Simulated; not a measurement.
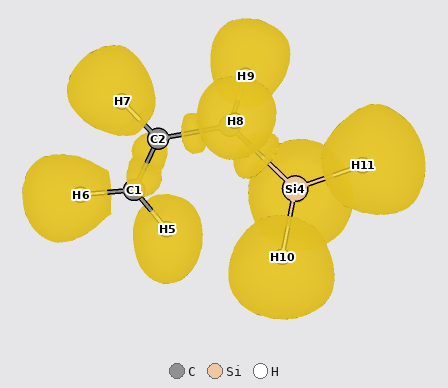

Figure 1: C3H8Si. Isosurface of the electron localisation function at 0.85 (yellow), seen at a tilt. Only the valence region is drawn (cores and ρ < 0.01 e/Å³ removed).

Method: UKS PBE/def2-SVP.

Input file:

```
crystal:
  periodic: [false, false, false]
  atoms:
    - { symbol: C, position_ang: [-1.5522, 1.1454, 0.2177] }
    - { symbol: C, position_ang: [-0.2489, 1.1117, 0.6461] }
    - { symbol: C, position_ang: [0.8505, 0.0697, 0.3317] }
    - { symbol: Si, position_ang: [0.5359, -1.3833, -0.7083] }
    - { symbol: H, position_ang: [-1.9356, 0.3812, -0.3936] }
    - { symbol: H, position_ang: [-2.1683, 1.9489, 0.555] }
    - { symbol: H, position_ang: [0.1136, 1.917, 1.2663] }
    - { symbol: H, position_ang: [1.187, -0.254, 1.3067] }
    - { symbol: H, position_ang: [1.6585, 0.6383, -0.1508] }
    - { symbol: H, position_ang: [-0.5064, -2.3061, -0.1409] }
    - { symbol: H, position_ang: [1.7893, -2.2018, -0.8878] }
    - { symbol: H, position_ang: [0.0945, -1.0122, -2.1027] }
magnetization:
  spin_polarized: true
basis:
  gaussian: { orbitals: def2-SVP }
hamiltonian:
  xc: pbe
relax:
  f_tol: 0.02
  max_steps: 50
output:
  orbitals: {}
```

Command:

```sh
dft run input.yaml --threads 2 --pin off --max-ram 3072MiB --backend cpu --events-out ev --progress --plain --runs-dir out
```

The fields are those of the relaxed geometry.

### Identify the bonds, lone pairs and shells in this picture.

The ELF exceeds this value in two regions between bonded C–C atoms (shared pairs), one region between bonded C–Si atoms (shared pairs) and eight regions around hydrogen nuclei.

Values along some short contacts:
C–C (1.35 Å): the ELF peaks at about 0.95 between the atoms; a short, multiple covalent bond. C–Si (1.90 Å): the ELF peaks at about 0.95 between the atoms: a shared electron pair.

Time and hardware: the PBE/def2-SVP relaxation behind this (12 atoms in its input) needed 22 s of wall time on 2 threads of Arm Neoverse V1, with a peak memory of 0.16 GiB. The host was shared, so the time is rough. The program was a development build.
